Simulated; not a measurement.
# Simulated STM of Ir(221), part 2 of 3

Wanted: filled- and empty-state images of Ir(221).

Plane-wave DFT, LDA, built-in PAW (the session's first sound run).

So far, work function, upper face (eV): step 2 (relaxation) 5.54.

## (3) Images and spectra

This step: plane-wave DFT, LDA, built-in PAW; Tersoff-Hamann images.

In the Tersoff-Hamann model the current follows the density of the states between the Fermi level and the bias, at the tip's place. That density is a faint tail, so the mesh is dense, empty bands are added and converged tightly, and narrow windows give the spectrum.

input.yaml

```yaml
crystal:
  lattice:
    - [2.71529004, 0.0, 0.0]
    - [0.0, 8.14587012, 0.0]
    - [0.0, 0.0, 25.96]
  atoms:
    - { symbol: Ir, position: [0.5, 0.83333333, 0.3274268105] }
    - { symbol: Ir, position: [0.0, 0.11111111, 0.3520801233] }
    - { symbol: Ir, position: [0.5, 0.38888889, 0.3767334361] }
    - { symbol: Ir, position: [0.0, 0.66666667, 0.4013867488] }
    - { symbol: Ir, position: [0.5, 0.94444444, 0.4260400616] }
    - { symbol: Ir, position: [0.0, 0.2238380264, 0.4479894957] }
    - { symbol: Ir, position: [0.5, 0.5001841348, 0.4734400856] }
    - { symbol: Ir, position: [0.0, 0.7780873599, 0.4982462502] }
    - { symbol: Ir, position: [0.5, 0.0546994195, 0.5213307186] }
    - { symbol: Ir, position: [0.0, 0.3295809381, 0.5450539314] }
    - { symbol: Ir, position: [0.5, 0.6084958693, 0.5690544239] }
    - { symbol: Ir, position: [0.0, 0.8925642595, 0.5980990498] }
    - { symbol: Ir, position: [0.5, 0.1694764803, 0.6174205567] }
    - { symbol: Ir, position: [0.0, 0.4422748837, 0.6406930743] }
    - { symbol: Ir, position: [0.5, 0.7086195639, 0.6626070505] }
kpoints:
  mp_grid: { grid: [22, 8, 1] }
hamiltonian:
  xc: lda
scf:
  occupations: { method: fermi_dirac, width: 0.05 }
  convergence: { dr2_threshold: 1.0e-09 }
  n_extra_bands: 30
efield:
  axis: 3
  dipole_correction: true
  ramp_position: 0.97
  ramp_width: 0.06
output:
  band_densities:
    - { e_range: [-0.2, 0] }
    - { e_range: [-0.7, 0] }
    - { e_range: [-1.5, 0] }
    - { e_range: [0, 0.2] }
    - { e_range: [0, 0.7] }
    - { e_range: [0, 1.5] }
    - { e_range: [-2.0, -1.8] }
    - { e_range: [-1.8, -1.6] }
    - { e_range: [-1.6, -1.4] }
    - { e_range: [-1.4, -1.2] }
    - { e_range: [-1.2, -1.0] }
    - { e_range: [-1.0, -0.8] }
    - { e_range: [-0.8, -0.6] }
    - { e_range: [-0.6, -0.4] }
    - { e_range: [-0.4, -0.2] }
    - { e_range: [0.2, 0.4] }
    - { e_range: [0.4, 0.6] }
    - { e_range: [0.6, 0.8] }
    - { e_range: [0.8, 1.0] }
    - { e_range: [1.0, 1.2] }
    - { e_range: [1.2, 1.4] }
    - { e_range: [1.4, 1.6] }
    - { e_range: [1.6, 1.8] }
    - { e_range: [1.8, 2.0] }
  band_residual_tolerance: 0.0001
  dos: { projected: true, e_range: [-5, 4] }
  write_potential: true
  write_density: true
  volumetric_format: npy
```

Command:

```console
> dft run input.yaml --threads 4 --pin off --max-ram 6144MiB --backend cpu --events-out ev --progress --plain --runs-dir out
```

Numbers of over 12 decimals in the logs are rounded to 6 here.

Output:

```text
[...]
Crystal: 15 atoms, lattice volume = 574.194 Å³
Basis set: ecut = 420 eV, 11325 PW (Γ)
Bands: 158, of which v1, the nominal top of the filled ones, is band 128 counted from 1 (127 counted from 0)
Symmetry: 2 space group operations
[...]
k-points: 60 of 176 (time reversal used)
[...]
SCF iter   1: F=—  HF=-174941.786180 eV  |F-HF|=—  |Δ(HF+E_count)|=         —  Δρ=9.54e-3  dr2=4.88e0  ethr=1.77e-3  p=-0.009 e·Å  D=-2.92e-3 V/Å  ΔV_dip=0.08 eV  dr2_dipole=1.12e0  V_vac-E_F(+/−)=5.23/5.16 eV  ⟨swp⟩=8.2  Hψ=42956  notcnv=0  defer=486
[...]
SCF iter  11: F=-174941.685012 eV  HF=-174941.685012 eV  |F-HF|=2.56e-9  |Δ(HF+E_count)|=   5.33e-9  Δρ=3.11e-7  dr2=9.60e-10  ethr=1.00e-12  p=0.007 e·Å  D=2.07e-3 V/Å  ΔV_dip=-0.05 eV  dr2_dipole=2.20e-12  V_vac-E_F(+/−)=5.54/5.59 eV  ⟨swp⟩=20.2  Hψ=38577  notcnv=0
SCF 1 converged in 11 iterations: F = -174941.685012 eV  dr2 = 9.60e-10
[...]
NSCF: frozen V_eff on 25 k-points
efield: sawtooth ramp at fractional position 0.9700 (kept from the solve that this one continues, or follows in the run), width 0.0600; the density the first Hamiltonian is built on has a dipole p = 0.007 e·Å; the dipole correction subtracts the counter field D = 2.07e-3 V/Å, which shifts the + side's vacuum level by -0.05 eV against the − side's; the planar-averaged density in the ramp window peaks in size at 1.7e-6 e/Å³
[...]
SCF converged after 11 iterations
Free energy (F): -174941.685012 eV
[...]
Internal energy: -174941.540412 eV  (E = F + TS)
E sigma→0 (E₀):  -174941.612712 eV
Entropy (-TS):   -0.144599 eV (-9.640 meV/atom)
Fermi energy:    5.871986 eV
Dipole field:    D = 0.002076 V/Å  (p = 0.006587 e·Å, saw-weighted, corrected)
Work function:   Φ+ = 5.5384 eV   Φ− = 5.5923 eV
[...]
--- Band table (eV; the first three rows and the last of 60) ---
  k-point 0: bands = [... 124 lower, 5.1375, 5.2175, 5.4900, 5.4923, 5.6453, 5.7213, 5.8781, 5.9645, ... 26 higher]
  k-point 1: bands = [... 124 lower, 5.1869, 5.2845, 5.3401, 5.4787, 5.5561, 5.7444, 5.9343, 5.9400, ... 26 higher]
  k-point 2: bands = [... 124 lower, 5.1819, 5.2635, 5.4355, 5.5680, 5.6007, 5.7616, 5.8840, 5.9771, ... 26 higher]
  k-point 59: bands = [... 124 lower, 6.6636, 6.6738, 6.7473, 6.7768, 6.8917, 6.9573, 7.0212, 7.0676, ... 26 higher]
--- Band densities, each state counted as filled ---
  window                                       electrons  max residual (eV)  cut levels
  e_range: [-0.2, 0]                            3.363636             3.7e-6           0
  e_range: [-0.7, 0]                           12.215909             3.7e-6           0
  e_range: [-1.5, 0]                           25.477273             3.7e-6           0
  e_range: [0, 0.2]                             3.625000             2.7e-5           0
  e_range: [0, 0.7]                            13.306818             4.5e-5           0
  e_range: [0, 1.5]                            26.579545             4.7e-5           0
  e_range: [-2, -1.8]                           3.295455             1.6e-6           0
  e_range: [-1.8, -1.6]                         3.602273             1.6e-6           0
  e_range: [-1.6, -1.4]                         3.625000             1.6e-6           0
  e_range: [-1.4, -1.2]                         3.193182             1.7e-6           0
  e_range: [-1.2, -1]                           3.750000             2.0e-6           0
  e_range: [-1, -0.8]                           3.397727             1.8e-6           0
  e_range: [-0.8, -0.6]                         3.022727             2.0e-6           0
  e_range: [-0.6, -0.4]                         3.647727             2.1e-6           0
  e_range: [-0.4, -0.2]                         3.579545             2.3e-6           0
  e_range: [0.2, 0.4]                           3.409091             3.5e-5           0
  e_range: [0.4, 0.6]                           4.193182             4.5e-5           0
  e_range: [0.6, 0.8]                           4.147727             4.4e-5           0
  e_range: [0.8, 1]                             4.579545             4.4e-5           0
  e_range: [1, 1.2]                             3.409091             4.7e-5           0
  e_range: [1.2, 1.4]                           2.545455             3.7e-5           0
  e_range: [1.4, 1.6]                           1.147727             2.6e-5           0
  e_range: [1.6, 1.8]                           0.852273             4.2e-5           0
  e_range: [1.8, 2]                             1.000000             2.8e-5           0
```

Wall time 6.7 min (4 threads of Arm Neoverse V2, shared host); peak memory 5.8 GiB; 27 min of CPU time.

Numbers from this step:

```
energy at zero smearing        : -174941.6127 eV
work function, upper face      : 5.538 eV
work function, lower face      : 5.592 eV
dipole along the normal        : 0.006587 e·Å
decay constant at -0.2 V       : 1.285 Å⁻¹
decay constant at -0.7 V       : 1.312 Å⁻¹
decay constant at -1.5 V       : 1.340 Å⁻¹
decay constant at +0.2 V       : 1.257 Å⁻¹
decay constant at +0.7 V       : 1.225 Å⁻¹
decay constant at +1.5 V       : 1.186 Å⁻¹
step between the vacuum levels : -0.05388 eV
```

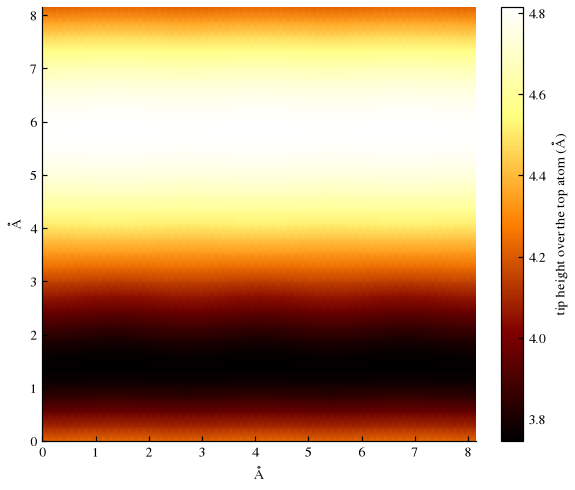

Tip height over the top atom over a1 and a2. Constant current at the density 1.215e-06 e/Å^3, sample bias +0.2 V. The cell is repeated, with its origin at the lower left corner.

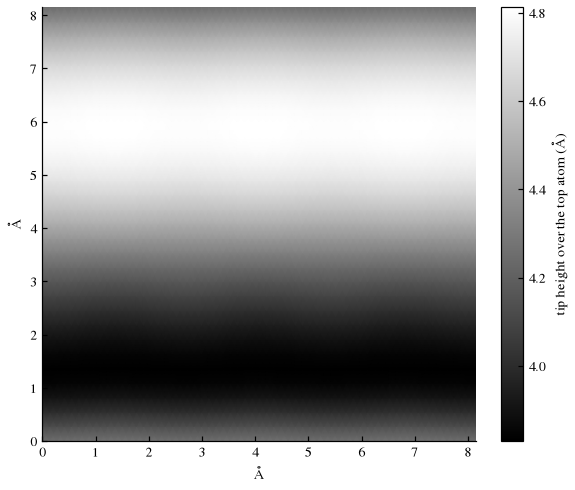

Tip height over the top atom over a1 and a2. Constant current at the density 4.260e-06 e/Å^3, sample bias +0.7 V. The cell is repeated, with its origin at the lower left corner.

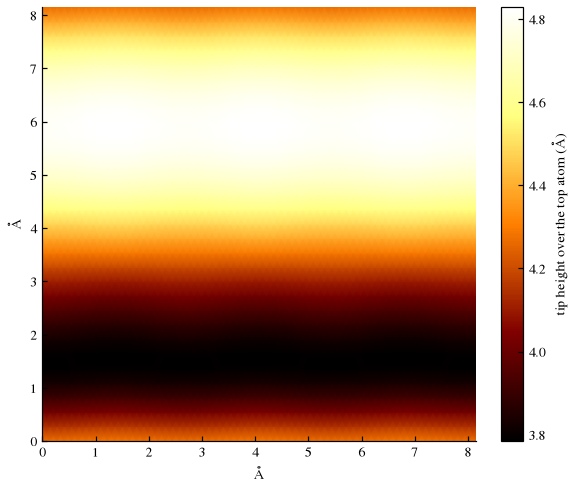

Tip height over the top atom over a1 and a2. Constant current at the density 1.047e-05 e/Å^3, sample bias +1.5 V. The cell is repeated, with its origin at the lower left corner.

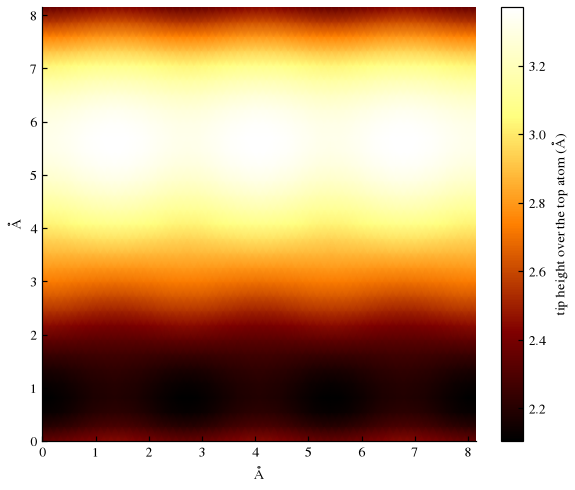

Tip height over the top atom over a1 and a2. Constant current at the density 1.234e-04 e/Å^3, sample bias -0.7 V. The cell is repeated, with its origin at the lower left corner.

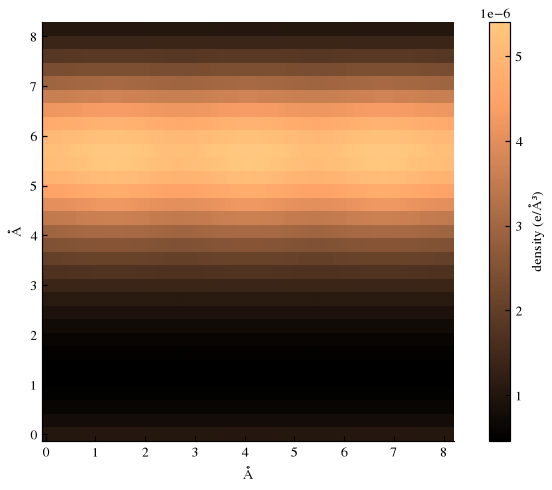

Density over a1 and a2. Constant height 4.5 Å over the top atom, sample bias -0.7 V. The cell is repeated, with its origin at the lower left corner.

The local density of states 4 A over the top atom by energy, zero at the Fermi level; values in e/(Å³ eV):

```csv
energy (eV),mean over the cell,over Ir (atom 15)
-1.90,3.4e-6,6.4e-6
-1.70,3.8e-6,6.3e-6
-1.50,3.3e-6,5.6e-6
-1.30,5.6e-6,9.8e-6
-1.10,7.8e-6,1.5e-5
-0.90,9.8e-6,2.1e-5
-0.70,7.8e-6,1.8e-5
-0.50,1.1e-5,2.4e-5
-0.30,1.4e-5,3.1e-5
-0.10,1.7e-5,4.2e-5
0.10,2.1e-5,5.3e-5
0.30,1.5e-5,3.6e-5
0.50,2.4e-5,5.5e-5
0.70,2.1e-5,5.5e-5
0.90,2.2e-5,5.6e-5
1.10,2.2e-5,5.4e-5
1.30,3.2e-5,7.8e-5
1.50,3.4e-5,7.8e-5
1.70,5.2e-5,1.1e-4
1.90,4.1e-5,8.8e-5
```

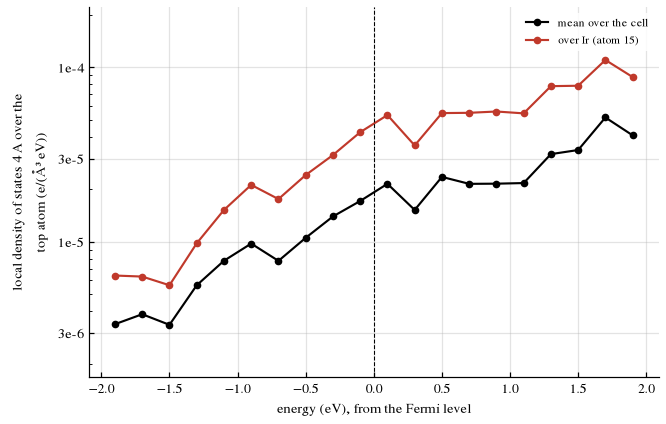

Local density of states 4 A over the top atom, plotted against energy.

States from 0 to 0.7 eV. The planar mean of the window's density by height over the top atom:

```csv
height over the top atom (Å),planar mean of the window's density (e/Å³)
1.50,0.00515
1.75,0.00300
2.00,0.00171
2.25,9.7e-4
2.50,5.4e-4
2.75,3.0e-4
3.00,1.7e-4
3.25,9.1e-5
3.50,5.0e-5
3.75,2.7e-5
4.00,1.5e-5
4.25,7.9e-6
4.50,4.3e-6
4.75,2.3e-6
5.00,1.2e-6
5.25,6.7e-7
5.50,3.6e-7
5.75,2.0e-7
6.00,1.1e-7
6.25,5.7e-8
6.50,3.1e-8
6.75,1.7e-8
7.00,9.2e-9
```

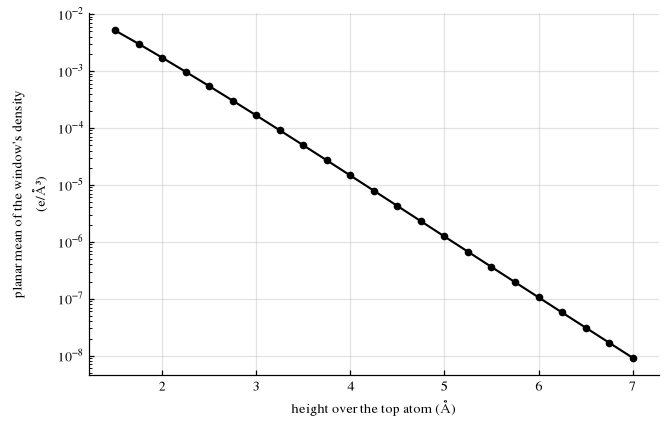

Planar mean of the window's density, plotted against height over the top atom.

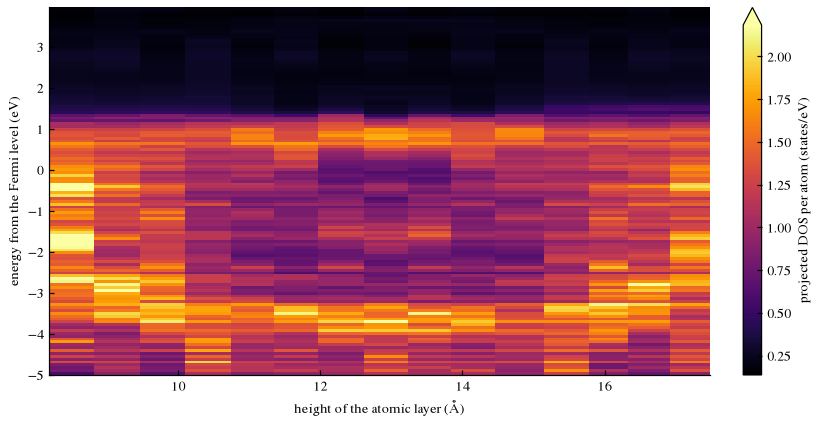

Projected DOS per atom over height of the atomic layer and energy from the Fermi level. Layers: Ir Ir Ir Ir Ir Ir Ir Ir Ir Ir Ir Ir Ir Ir Ir from below.

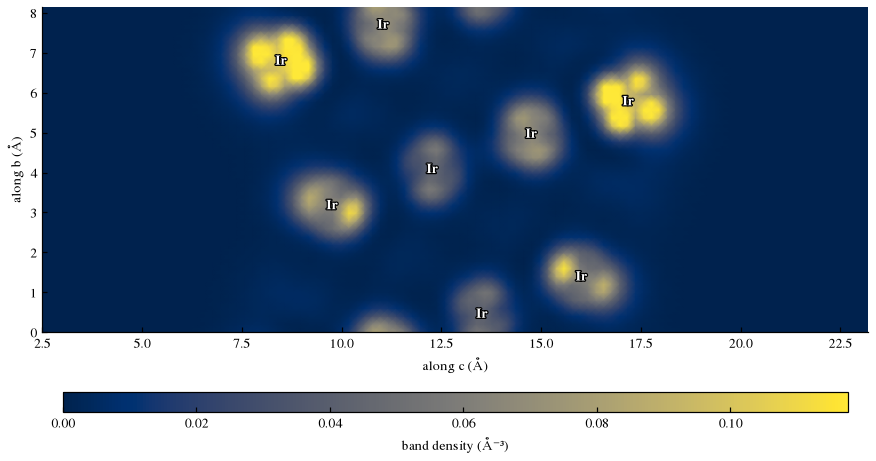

Band density in the cb plane at fractional x = 0.500, with atoms of Ir within 0.2 Å of it. The far vacuum is left out of the map.

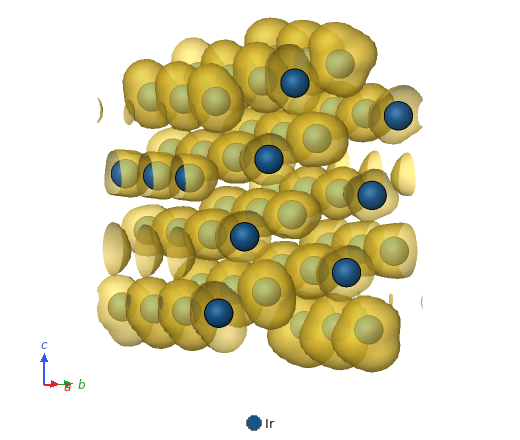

Surface of band density = 0.017 Å⁻³, which holds about 70 % of the integral of its size. 3×1×1 cells are drawn.

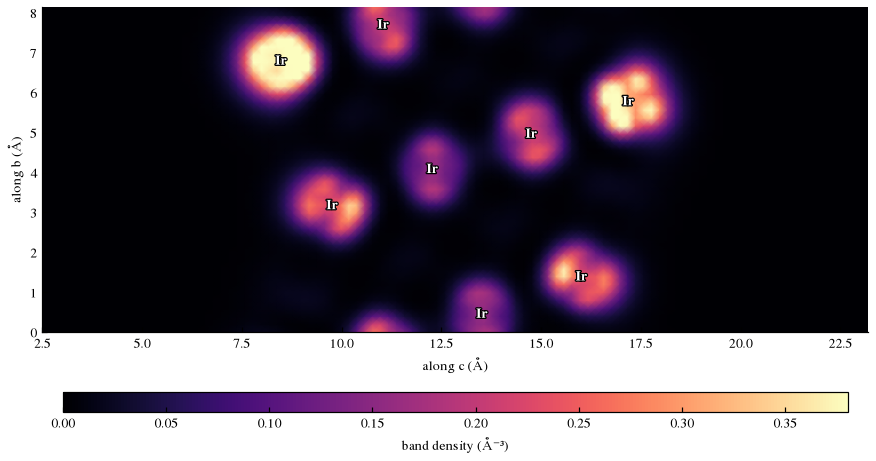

Band density in the cb plane at fractional x = 0.500, with atoms of Ir within 0.2 Å of it. The far vacuum is left out of the map.

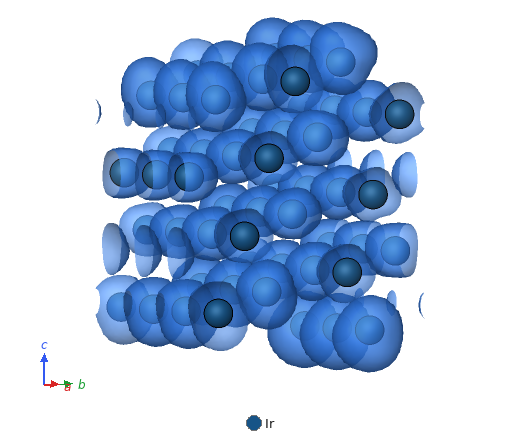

Surface of band density = 0.059 Å⁻³, which holds about 70 % of the integral of its size. 3×1×1 cells are drawn.

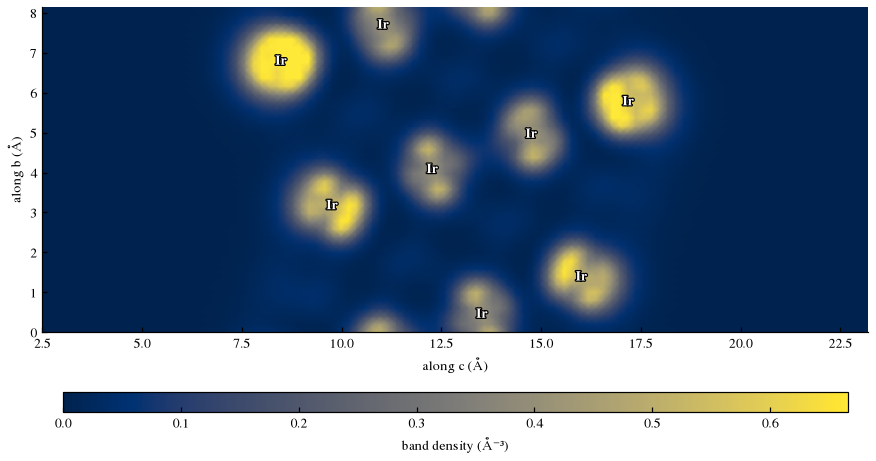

Band density in the cb plane at fractional x = 0.500, with atoms of Ir within 0.2 Å of it. The far vacuum is left out of the map.

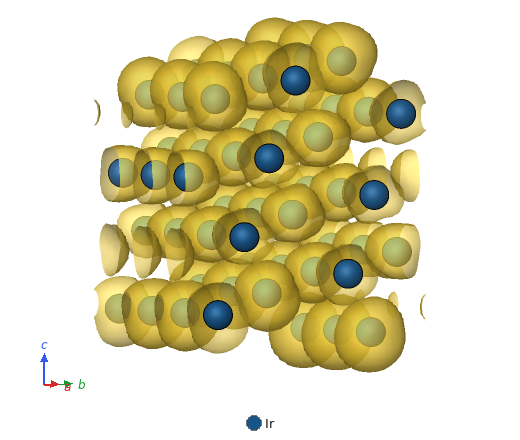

Surface of band density = 0.11 Å⁻³, which holds about 70 % of the integral of its size. 3×1×1 cells are drawn.

By hand: a state at energy E under a flat barrier decays with κ = 0.512 √(barrier in eV) Å⁻¹. For the window at +0.2 V the mean barrier is 5.54 − (+0.10) = 5.44 eV, so κ = 1.19 Å⁻¹ for states at the zone centre; the fit gives 1.26 Å⁻¹. It is larger, as for states with momentum along the surface, which decay faster.

Over the biases and setpoints the corrugation runs from 0.93 to 1.5 Å.

[end of part 2 of 3]

[Logs are printed without paths, hosts, clocks, repeated set-up lines and the standing remarks that a program may print on its own settings, such as how far it seeks lower states.]

[Hosts, paths, dates, database ids (printed as entryN), source tags and the programs' standing remarks are cut or masked in the printed files.]
